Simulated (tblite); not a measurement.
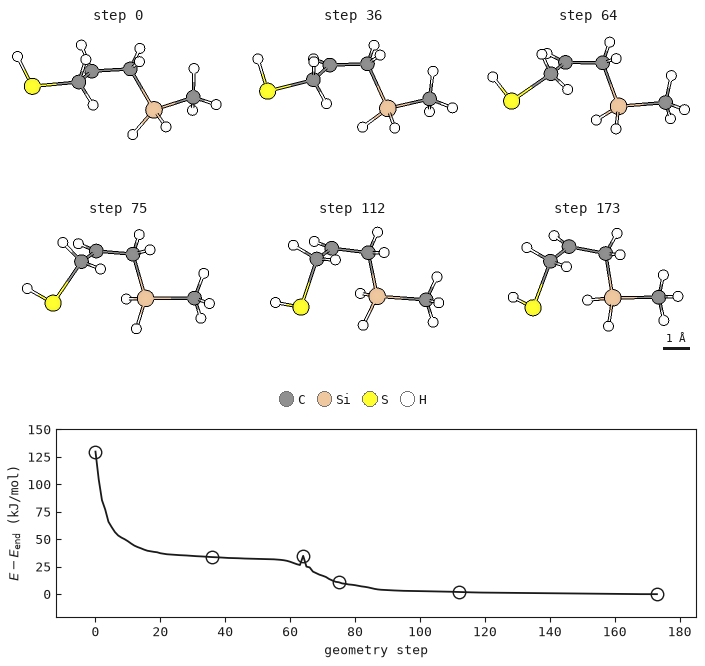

Frames of a relaxation of C₄H₁₁SSi (multiplicity 2), marked on the history of the run. Style: ball-and-stick. Shown from a free direction.

The calculation used GFN2-xTB geometry optimisation, gas phase in tblite. 

What happens along the run?

An H atom moves most after the best rigid fit: 2.19 Å. By element the largest moves are H 2.19 Å, S 1.63 Å, C 0.92 Å, Si 0.55 Å. Near-neighbour distances that change, for instance: C–S 1.799 → 1.957 Å, C–C 1.519 → 1.429 Å, C–Si 1.862 → 1.950 Å, H–S 1.411 → 1.329 Å. Among the angles between lasting bonds that change: C–C–C 107.0° → 122.5°, S–C–H 114.2° → 100.7°, C–S–H 107.7° → 94.6°. Among other motions, groups turn about C–Si by about 55°, C–Si by about 25°. After 173 geometry steps the energy has fallen by 129.8 kJ/mol. From step 0 to 36: an H atom moves most (0.63 Å), energy −96.1 kJ/mol. From step 36 to 64: an H atom moves most (0.71 Å), energy +1.15 kJ/mol. From step 64 to 75: an H atom moves most (0.73 Å), energy −24.1 kJ/mol. From step 75 to 112: an H atom moves most (0.74 Å), energy −8.86 kJ/mol. From step 112 to 173: H atoms move most (0.69 Å), energy −1.97 kJ/mol.

| step | E − E(0), kJ/mol |
| --- | --- |
| 0 | 0.00 |
| 1 | -25.32 |
| 2 | -44.24 |
| 3 | -52.72 |
| 4 | -63.88 |
| 5 | -68.82 |
| 6 | -73.32 |
| 7 | -76.41 |
| 8 | -78.32 |
| 9 | -79.82 |
| 10 | -81.65 |
| 19 | -91.69 |
| 27 | -94.45 |
| 36 | -96.09 |
| 44 | -97.13 |
| 53 | -97.83 |
| 61 | -101.44 |
| 70 | -113.06 |
| 79 | -121.26 |
| 87 | -125.53 |
| 96 | -126.88 |
| 104 | -127.28 |
| 113 | -127.98 |
| 122 | -128.48 |
| 130 | -128.64 |
| 139 | -128.92 |
| 147 | -129.14 |
| 156 | -129.34 |
| 164 | -129.66 |
| 173 | -129.85 |

Time and hardware: the GFN2-xTB geometry optimisation behind this (17 atoms in its input) took 1.3 s on one thread of Arm Neoverse V1, with a peak memory of 0.18 GiB. The host was shared with other jobs.
